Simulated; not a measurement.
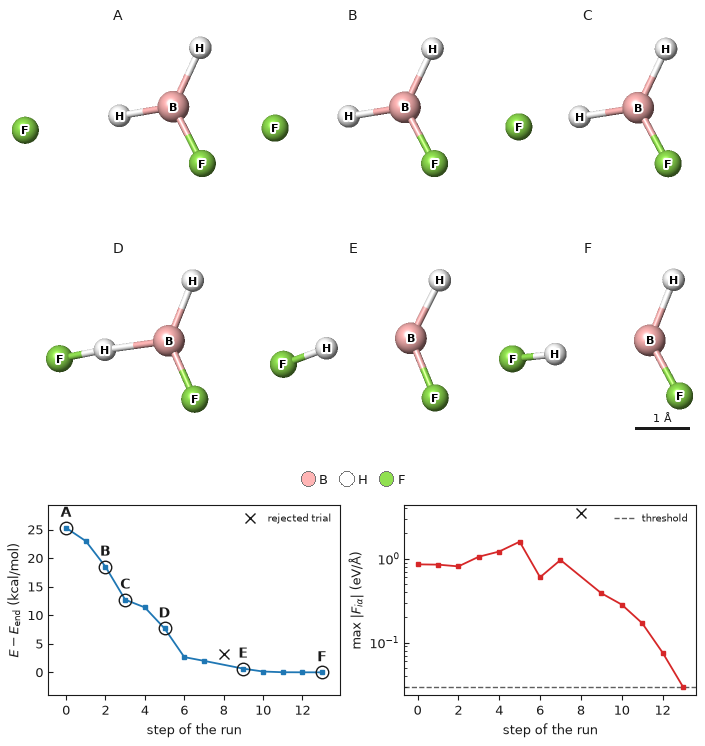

Frames of a relaxation of BH2F2 (multiplicity 2), marked on the history of the run. Style: ball-and-stick. Shown at a tilt.

The run was meant to prepare an end point of a later path (reaction) calculation, from a guessed geometry; whether the relaxed structure still is that end point isn't judged here.

These are results of an electronic-structure code, UKS revPBE/def2-mTZVP, not measurements. (collinear spin; force threshold 0.03 eV/Å; at most 50 steps)

### Describe the path.

After 12 accepted moves (13 points after the start) the energy has fallen by 25.3 kcal/mol. Largest force component: 0.86 eV/Å at the start, 0.03 eV/Å at the end. The line search rejected the trial step at point 8 of the run, counted from 0. The largest move after the best rigid fit is that of an H atom, 0.76 Å. By element the largest moves are H 0.76 Å, F 0.39 Å, B 0.15 Å. Among the contacts that change: F–H 2.106 → 0.960 Å, B–H 1.204 → 2.108 Å, B–F 1.321 → 1.312 Å. New bonds form, among them: F–H (2.11 → 0.96 Å). Bonds break, among them: B–H (1.20 → 2.11 Å). Bond angles that change, for instance: F–B–H 120.6° → 123.1°. Cost: 16 s on 1 thread of Intel(R) Xeon(R) 6975P-C (Granite Rapids), on a shared host, peak memory 0.13 GiB. From step 0 to 2: an F atom moves most (0.33 Å), energy −6.80 kcal/mol. From step 2 to 3: an F atom moves most (0.19 Å), energy −5.77 kcal/mol. From step 3 to 5: an F atom moves most (0.24 Å), energy −5.04 kcal/mol. From step 5 to 9: an H atom moves most (0.31 Å), energy −7.03 kcal/mol. From step 9 to 13: an F atom moves most (0.20 Å), energy −0.64 kcal/mol.
